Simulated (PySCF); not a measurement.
C3H3CuF3N: geometry relaxation

- system: C3H3CuF3N (Cu(NCMe)(CF3))
- method: PBE0-D3(BJ)/def2-SVP geometry optimisation, gas phase (PySCF 2.14.0)

It belongs to a series of runs on one base structure; here: anion: Cl to CF3.

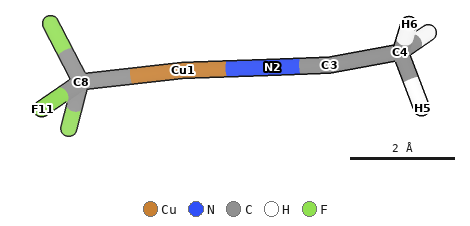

**Figure 1.** The starting structure (stick view, seen at a tilt; atoms are numbered from 1 in the order of the input). Sticks mark near contacts. Bond lengths as drawn: Cu–N 1.78 Å, C–C 1.44 Å, C–Cu 2.03 Å, C–F 1.34 to 1.40 Å, C–H 1.01 to 1.16 Å and C–N 1.13 Å.

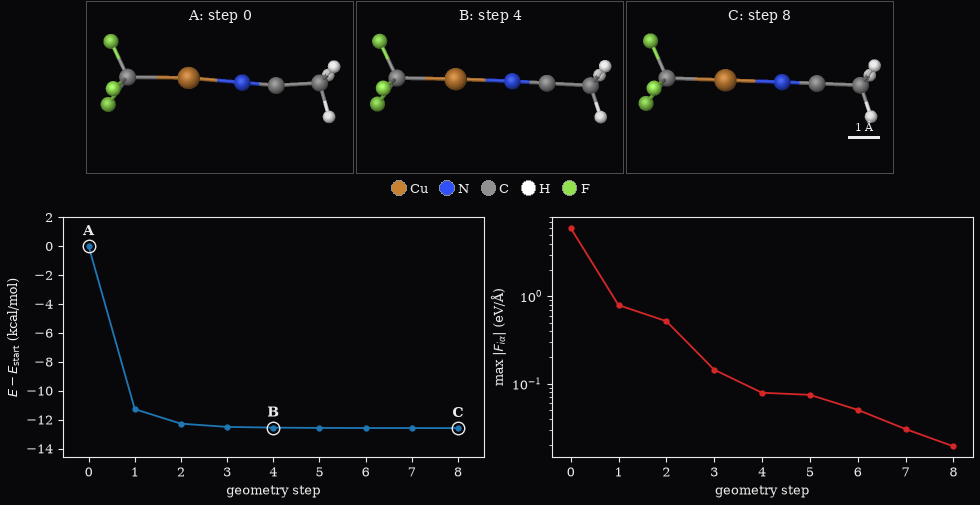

**Figure 2.** Frames of the relaxation (ball-and-stick view, seen at a tilt) above the curves, on which the letters mark them (steps are counted from 0).

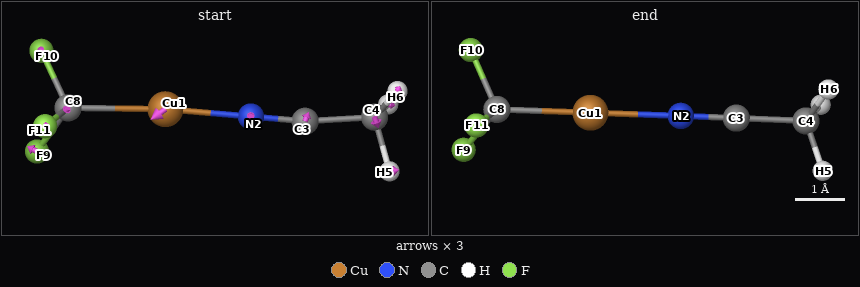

**Figure 3.** Before (left) and after (right) the relaxation, at one scale (ball-and-stick view, seen at a tilt). The pink arrows give the displacements, magnified 3 times. After 8 geometry steps the energy has fallen by 12.6 kcal/mol. The largest force component goes from 6 to 0.019 eV/Å. Cu1 moves most after the best rigid fit: 0.13 Å. Largest moves by element: Cu 0.13 Å, C 0.09 Å, F 0.08 Å, H 0.07 Å, N 0.04 Å. Among the contacts that change: Cu1–N2 1.779 → 1.878 Å, C4–H6 1.009 → 1.100 Å, Cu1–C8 2.031 → 1.947 Å, C4–H5 1.165 → 1.100 Å. Among the angles that change: N2–C3–C4 171.3° → 179.9°, C3–C4–H5 101.7° → 109.8°, C3–C4–H6 117.0° → 109.8°. (Atoms are counted from 1 in the order of the input.)

The input and output of the run follow.

**Input**
```
{"job": {"xc": "PBE0", "basis": "def2-SVP", "d3": "d3bj", "grid": 1, "maxiter": 40, "shake": 0.03, "kind": "geom"}, "charge": 0, "multiplicity": 1}
Cu     0.073330    -0.066780    -1.212970
N      0.006880     0.009600     0.563630
C     -0.052680     0.001160     1.694110
C      0.091180     0.000190     3.129590
H     -0.923770     0.459400     3.469470
H      0.851160     0.540690     3.514630
H      0.043280    -1.043080     3.496670
C      0.049380     0.017470    -3.241600
F     -1.109250    -0.561500    -3.766510
F      1.042600    -0.676380    -3.804870
F      0.025940     1.233720    -3.811260
```

The first line tells a small driver script what to run in PySCF; the rest is the geometry in Å.

Launched with:
```bash
OMP_NUM_THREADS=1 python <driver script> task.json out
```

**The program's output**
```
step   0  E = -2109.59836562  max force = 0.117496
step   1  E = -2109.61632689  max force = 0.015428
step   2  E = -2109.61792430  max force = 0.010105
step   3  E = -2109.61828148  max force = 0.002818
step   4  E = -2109.61836110  max force = 0.001535
step   5  E = -2109.61839473  max force = 0.001455
step   6  E = -2109.61840527  max force = 0.000980
step   7  E = -2109.61841097  max force = 0.000591
step   8  E = -2109.61841496  max force = 0.000375
optimisation converged
```

**Trajectory as extended XYZ (Å, eV, eV/Å), 9 frames, from step=0 to step=8**
```
11
Properties=species:S:1:pos:R:3:forces:R:3 step=0 energy=-57405.09547
Cu    0.0733   -0.0668   -1.2130   -0.1058   0.3216  -2.1025
N     0.0069    0.0096    0.5636   -0.2117  -0.1355  -2.1011
C    -0.0527    0.0012    1.6941    1.1974   0.0623   3.1194
C     0.0912    0.0002    3.1296   -6.0419  -1.7899  -0.8209
H    -0.9238    0.4594    3.4695    1.6070  -0.5298  -0.0452
H     0.8512    0.5407    3.5146    3.1240   2.0442   1.1859
H     0.0433   -1.0431    3.4967    0.3371   0.2483  -0.0323
C     0.0494    0.0175   -3.2416   -1.6205  -0.6204   0.8876
F    -1.1093   -0.5615   -3.7665    0.5497   0.0002   0.4494
F     1.0426   -0.6764   -3.8049    0.6178  -0.0462  -0.4756
F     0.0259    1.2337   -3.8113    0.5470   0.4451  -0.0647
11
Properties=species:S:1:pos:R:3:forces:R:3 step=1 energy=-57405.58422
Cu    0.0737   -0.0474   -1.2815   -0.0681   0.2211  -0.7933
N     0.0355    0.0041    0.5449   -0.1342  -0.1429   0.6481
C    -0.0201   -0.0065    1.6992    0.3904   0.1160  -0.0237
C     0.0135   -0.0066    3.1464   -0.7635  -0.0837  -0.0325
H    -0.9197    0.4392    3.5322    0.1319   0.1111  -0.0525
H     0.8697    0.5637    3.5242    0.1260  -0.0540  -0.0052
H     0.0155   -1.0438    3.5095    0.2733  -0.0327   0.0323
C     0.0316    0.0111   -3.2513   -0.5292  -0.4008   0.4707
F    -1.1135   -0.5863   -3.7476    0.4814   0.3274   0.0587
F     1.0479   -0.6543   -3.8363    0.2426  -0.2292  -0.2291
F     0.0639    1.2412   -3.8088   -0.1507   0.1678  -0.0735
11
Properties=species:S:1:pos:R:3:forces:R:3 step=2 energy=-57405.62769
Cu    0.0683   -0.0288   -1.3017    0.0036   0.1396  -0.2398
N     0.0478    0.0042    0.5521   -0.0754  -0.0988   0.5196
C     0.0010   -0.0072    1.7076    0.1018   0.0551  -0.2656
C    -0.0091   -0.0131    3.1536    0.0791  -0.0295  -0.0067
H    -0.9285    0.4482    3.5324   -0.0899   0.1124  -0.0015
H     0.8632    0.5494    3.5283   -0.1041  -0.1053  -0.0026
H     0.0260   -1.0497    3.5191    0.0923   0.0053   0.0099
C     0.0314    0.0070   -3.2491   -0.2725  -0.2310  -0.0117
F    -1.0994   -0.5748   -3.7550    0.0651  -0.0056   0.0370
F     1.0496   -0.6615   -3.8471    0.1292  -0.0153  -0.0428
F     0.0477    1.2407   -3.8095    0.0709   0.1730   0.0042
11
Properties=species:S:1:pos:R:3:forces:R:3 step=3 energy=-57405.63741
Cu    0.0596   -0.0151   -1.3129    0.0169   0.0678  -0.0165
N     0.0516    0.0004    0.5588   -0.0337  -0.0554   0.1449
C     0.0141   -0.0109    1.7129    0.0093   0.0200  -0.0837
C    -0.0160   -0.0185    3.1584    0.1414   0.0392   0.0341
H    -0.9375    0.4567    3.5240   -0.0055  -0.0050  -0.0152
H     0.8553    0.5371    3.5432   -0.0892  -0.0372  -0.0072
H     0.0323   -1.0531    3.5284   -0.0230   0.0048  -0.0046
C     0.0252    0.0046   -3.2562   -0.0182  -0.0972  -0.0194
F    -1.0961   -0.5779   -3.7693    0.0478   0.0187  -0.0455
F     1.0575   -0.6559   -3.8493   -0.0294   0.0230   0.0135
F     0.0520    1.2472   -3.8072   -0.0164   0.0211  -0.0005
11
Properties=species:S:1:pos:R:3:forces:R:3 step=4 energy=-57405.63958
Cu    0.0497   -0.0100   -1.3148    0.0117   0.0278   0.0069
N     0.0463   -0.0056    0.5638   -0.0214  -0.0325  -0.0218
C     0.0169   -0.0153    1.7173    0.0142   0.0156   0.0189
C    -0.0136   -0.0209    3.1631    0.0790   0.0226   0.0137
H    -0.9363    0.4575    3.5213   -0.0103  -0.0182   0.0034
H     0.8533    0.5333    3.5539   -0.0293  -0.0002  -0.0129
H     0.0324   -1.0545    3.5353   -0.0353  -0.0051  -0.0043
C     0.0227    0.0048   -3.2614    0.0150  -0.0417  -0.0416
F    -1.0885   -0.5762   -3.7925    0.0005  -0.0036  -0.0179
F     1.0626   -0.6497   -3.8482   -0.0130   0.0213   0.0376
F     0.0526    1.2512   -3.8069   -0.0109   0.0141   0.0180
11
Properties=species:S:1:pos:R:3:forces:R:3 step=5 energy=-57405.64049
Cu    0.0368   -0.0084   -1.3163    0.0026  -0.0027   0.0241
N     0.0353   -0.0138    0.5655   -0.0132  -0.0142  -0.0748
C     0.0147   -0.0208    1.7189    0.0166   0.0139   0.0400
C    -0.0104   -0.0236    3.1648   -0.0078  -0.0030  -0.0029
H    -0.9338    0.4553    3.5216   -0.0024  -0.0137   0.0067
H     0.8544    0.5309    3.5551    0.0185   0.0160  -0.0022
H     0.0303   -1.0569    3.5383   -0.0158  -0.0041  -0.0012
C     0.0220    0.0069   -3.2641    0.0049   0.0007   0.0079
F    -1.0790   -0.5731   -3.8152    0.0093  -0.0050  -0.0095
F     1.0727   -0.6404   -3.8382   -0.0102   0.0203   0.0099
F     0.0551    1.2585   -3.7994   -0.0026  -0.0081   0.0021
11
Properties=species:S:1:pos:R:3:forces:R:3 step=6 energy=-57405.64078
Cu    0.0264   -0.0106   -1.3163   -0.0031  -0.0134   0.0238
N     0.0243   -0.0213    0.5652   -0.0087  -0.0052  -0.0504
C     0.0098   -0.0256    1.7190    0.0111   0.0109   0.0187
C    -0.0091   -0.0261    3.1650   -0.0396  -0.0113  -0.0075
H    -0.9317    0.4526    3.5245    0.0051  -0.0033   0.0016
H     0.8571    0.5288    3.5512    0.0236   0.0101   0.0048
H     0.0283   -1.0593    3.5392    0.0044  -0.0014   0.0005
C     0.0229    0.0103   -3.2639   -0.0034   0.0163   0.0057
F    -1.0694   -0.5696   -3.8313    0.0013  -0.0042   0.0047
F     1.0813   -0.6299   -3.8301    0.0162  -0.0003  -0.0020
F     0.0583    1.2652   -3.7917   -0.0071   0.0020   0.0002
11
Properties=species:S:1:pos:R:3:forces:R:3 step=7 energy=-57405.64094
Cu    0.0178   -0.0148   -1.3157   -0.0039  -0.0130   0.0140
N     0.0135   -0.0290    0.5640   -0.0061  -0.0009  -0.0111
C     0.0037   -0.0305    1.7180    0.0051   0.0065  -0.0030
C    -0.0092   -0.0291    3.1640   -0.0304  -0.0112  -0.0068
H    -0.9299    0.4499    3.5275    0.0033   0.0070  -0.0006
H     0.8599    0.5256    3.5453    0.0097  -0.0010   0.0051
H     0.0271   -1.0622    3.5388    0.0146   0.0001   0.0012
C     0.0251    0.0150   -3.2627   -0.0091   0.0187   0.0102
F    -1.0605   -0.5651   -3.8422    0.0029  -0.0038   0.0075
F     1.0903   -0.6186   -3.8233    0.0171  -0.0009  -0.0124
F     0.0603    1.2732   -3.7829   -0.0033  -0.0017  -0.0040
11
Properties=species:S:1:pos:R:3:forces:R:3 step=8 energy=-57405.64104
Cu    0.0119   -0.0197   -1.3148   -0.0015  -0.0061  -0.0011
N     0.0046   -0.0363    0.5628   -0.0043   0.0002   0.0193
C    -0.0020   -0.0354    1.7169    0.0000   0.0016  -0.0144
C    -0.0103   -0.0325    3.1630   -0.0084  -0.0044  -0.0013
H    -0.9287    0.4480    3.5300    0.0029   0.0079  -0.0022
H     0.8619    0.5212    3.5401   -0.0056  -0.0072   0.0022
H     0.0268   -1.0654    3.5385    0.0123   0.0010   0.0008
C     0.0278    0.0205   -3.2613   -0.0014   0.0128   0.0009
F    -1.0530   -0.5605   -3.8486   -0.0004  -0.0040   0.0069
F     1.0979   -0.6066   -3.8204    0.0110  -0.0010  -0.0095
F     0.0611    1.2812   -3.7752   -0.0046  -0.0007  -0.0015
```

**Summary**

| quantity | value |
| --- | --- |
| outcome | converged |
| total energy | −2109.618415 hartree |
| dipole moment | 11.99 D |
| point group | C1 |
| hardware | 1 CPU thread, shared host |
| wall time | 1.8 min |
| peak memory | 0.56 GiB |

Hardware: one thread of Arm Neoverse V1. The machine was shared with other jobs.
